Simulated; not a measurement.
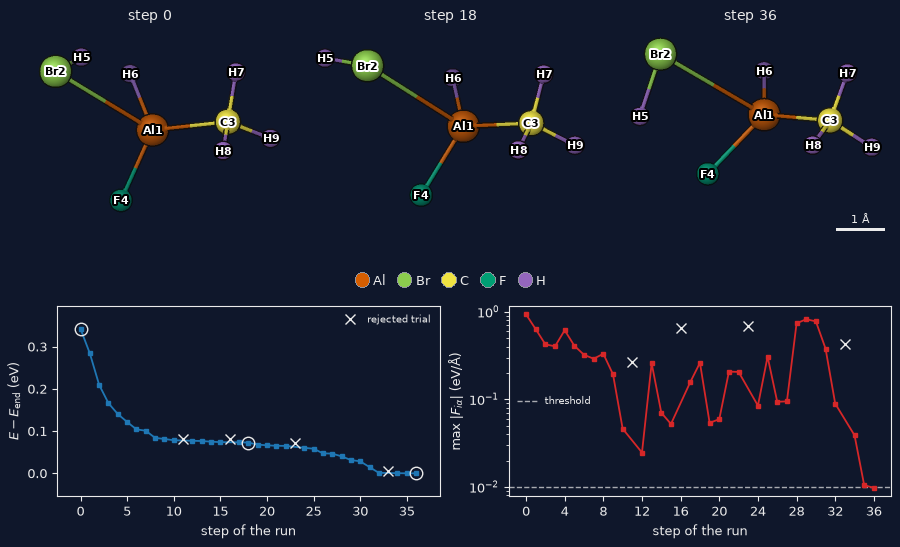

Frames of a relaxation of CH$_{5}$AlBrF, marked on the history of the run. Style: ball-and-stick. Shown from a free direction.

All numbers below come from an electronic-structure code, RKS BHLYP-D4/cc-pVDZ.

Input file:
```yaml
crystal:
  periodic: [false, false, false]
  atoms:
    - {symbol: Al, position_ang: [-0.647378, -0.029756, -0.352100]}
    - {symbol: Br, position_ang: [0.380909, 2.511629, -0.586011]}
    - {symbol: C, position_ang: [0.478779, -0.920189, 0.944107]}
    - {symbol: F, position_ang: [-2.250898, 0.257441, -0.072489]}
    - {symbol: H, position_ang: [0.187467, 1.453261, -1.630222]}
    - {symbol: H, position_ang: [-0.257908, 0.041505, -1.929963]}
    - {symbol: H, position_ang: [1.535133, -0.844834, 0.674730]}
    - {symbol: H, position_ang: [0.347703, -0.486436, 1.938884]}
    - {symbol: H, position_ang: [0.226293, -1.982722, 1.012964]}
basis:
  gaussian: {orbitals: cc-pVDZ}
hamiltonian: {xc: {name: BHLYP}, dispersion: d4}
relax: {f_tol: 0.01, max_steps: 60, escape_saddle: false}
```

Launched with:
```bash
dft run in.yaml --threads 4 --pin off --events-out ev --progress --plain --max-ram 9574MiB
```

**Describe the path.**

The energy falls by 0.342 eV in 32 accepted moves (36 points after the start). Largest force component: 0.93 eV/Å at the start, 0.0098 eV/Å at the end. The line search rejected the trial steps at points 11, 16, 23, 33 of the run, counted from 0. The largest move after the best rigid fit is that of H5, 1.72 Å. Largest moves by element: H 1.72 Å, F 0.62 Å, Al 0.49 Å, Br 0.40 Å, C 0.06 Å. Near-neighbour distances that change, for instance: Al1–Br2 2.751 → 2.947 Å, Br2–H5 1.499 → 1.429 Å, Al1–H6 1.627 → 1.572 Å, Al1–F4 1.653 → 1.707 Å. Among the angles between lasting bonds that change: Br2–Al1–F4 102.5° → 79.0°, Br2–Al1–H6 77.7° → 100.1°, Al1–Br2–H5 50.1° → 71.4°. Among other motions, groups turn about Al1–Br2 by about 115°. From step 0 to 18: H5 moves most (1.22 Å), energy −0.269 eV. From step 18 to 36: H5 moves most (1.18 Å), energy −0.073 eV.

```
step  E − E(0), eV  largest force component, eV/Å      note
   0        0.0000                         0.9316          
   1       -0.0581                         0.6323          
   2       -0.1327                         0.4241          
   3       -0.1762                         0.4027          
   4       -0.2018                         0.6149          
   5       -0.2205                         0.4087          
   6       -0.2381                         0.3220          
   7       -0.2414                         0.2906          
   8       -0.2582                         0.3310          
   9       -0.2609                         0.1928          
  10       -0.2638                         0.0461          
  11       -0.2605                         0.2634  rejected
  13       -0.2657                         0.2576          
  14       -0.2672                         0.0702          
  15       -0.2683                         0.0523          
  17       -0.2688                         0.1572          
  18       -0.2694                         0.2611          
  20       -0.2758                         0.0592          
  21       -0.2769                         0.2069          
  22       -0.2772                         0.2055          
  24       -0.2818                         0.0846          
  25       -0.2839                         0.3071          
  26       -0.2948                         0.0937          
  28       -0.3019                         0.7372          
  29       -0.3107                         0.8206          
  31       -0.3274                         0.3790          
  32       -0.3411                         0.0892          
  33       -0.3378                         0.4262  rejected
  35       -0.3422                         0.0104          
  36       -0.3423                         0.0098
```

A run of the BHLYP-D4/cc-pVDZ relaxation behind this (9 atoms in its input) took 43 s (wall time) on 4 threads of AMD EPYC 9R45. The host was shared with other jobs. The program was a development build.
